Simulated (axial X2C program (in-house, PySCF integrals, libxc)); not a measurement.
BaCa: relativistic diatomic calculation

System: BaCa, single determinant with M_S = 0 and |Λ| = 0.
Method: B97-3, spin-free X2C-1e, Ba dyall-cv3z, Ca dyall-cv3z (cores contracted) (axial X2C program (in-house, PySCF integrals, libxc)).

**Input file**
```
{"zs": [56, 20], "q": 0, "bas": ["dyall-cv3z", "dyall-cv3z"], "levels": ["PBE0", "HF", "B97-3"], "cc": true, "r0": 3.67, "thr": -1.0, "nmax": 90, "npts": 10, "nst": 2, "ntry": 6}
```

The line is the task of a batch: nuclear charges, charge, bases, the levels to run, a first guess of the distance and further settings. This report covers B97-3 without spin-orbit coupling. The log is that of the reference distance 3.721 Å.

The run was one of a batch that the task file lists, launched with:
```bash
python <driver script> task.json out
```

**The program's output**
```
spin-free X2C-1e  B97-3
basis functions 250  fitting functions 1063  grid points 5809
iter        total energy     max residual
   1      -8814.752352042     5.77e-02
   2      -8814.752903371     2.05e-03
   3      -8814.752918437     3.63e-03
   4      -8814.752928394     4.55e-04
   5      -8814.752928773     3.65e-04
   6      -8814.752929112     4.36e-05
   7      -8814.752929138     4.33e-05
   8      -8814.752929157     1.30e-05
   9      -8814.752929163     7.64e-06
converged
one-electron -12351.86530465  Coulomb 3613.70831571  exact exchange -62.57734273  xc functional -173.29795149  nuclear repulsion 159.27935400
```

**The points of the curve**

```tsv
R (Å)	E (hartree)	dipole (D; origin at the first atom, positive when the second is positive)	highest filled (eV)	lowest empty (eV)
3.498	−8814.740993	0.34	−3.10	−1.92
3.609	−8814.747663	0.21	−3.12	−1.82
3.721	−8814.752929	0.11	−3.14	−1.73
3.851	−8814.757611	0.01	−3.16	−1.64
3.982	−8814.761021	−0.07	−3.19	−1.57
4.149	−8814.763957	−0.16	−3.23	−1.48
4.354	−8814.765944	−0.23	−3.28	−1.41
4.651	−8814.766849	−0.30	−3.35	−1.39
4.823	−8814.766741	−0.33	−3.38	−1.38
```

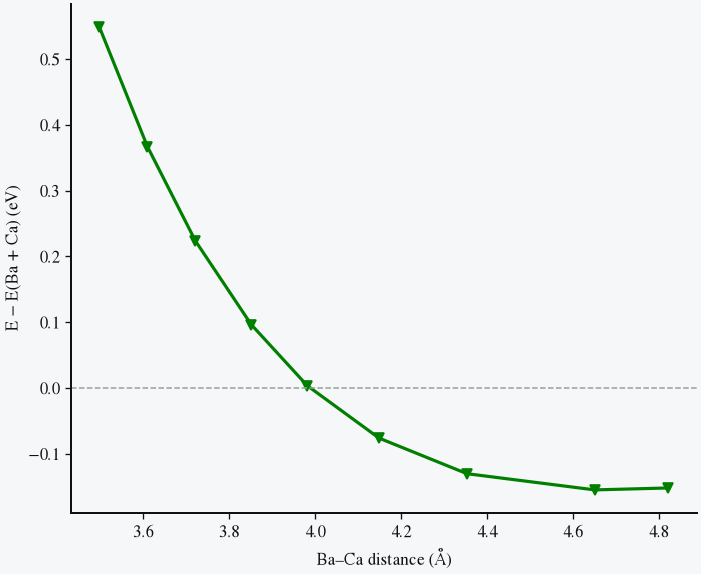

Figure 1. Energy at 9 bond lengths, for one set of occupations held fixed; the line joins the points. The lowest point is at 4.65 Å; the points are too few or too rough near it for spectroscopic constants. The lowest point lies 0.15 eV below Ba + Ca.

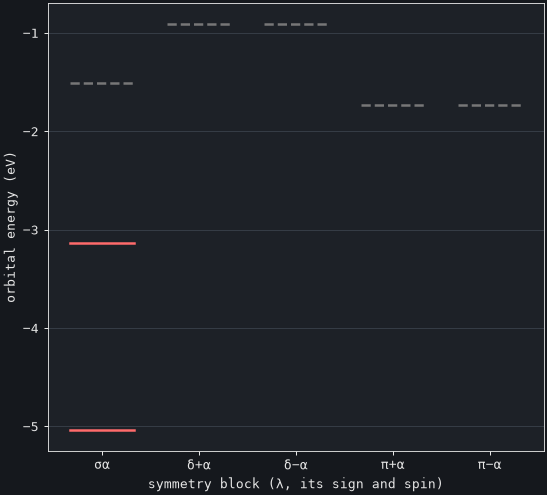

Figure 2. Orbital energies near the frontier at 3.72 Å, filled (solid) and empty (dashed); a label such as π−α means λ = −1 and α spin, and the β levels equal the α ones. The highest filled orbital (σα; 42 % Ba s, 25 % Ca p) lies at −3.14 eV, the lowest empty one (π−α; 39 % Ba d, 34 % Ca p) at −1.73 eV.

**Results in brief**

| quantity | value |
| --- | --- |
| outcome | converged |
| hardware | 1 thread of Arm Neoverse V1, 24 GiB of memory available, shared host |
| wall time | 8.3 s |
| peak memory | 0.89 GiB |

**Notes**

Limits: 9 of the 10 points asked for were kept.
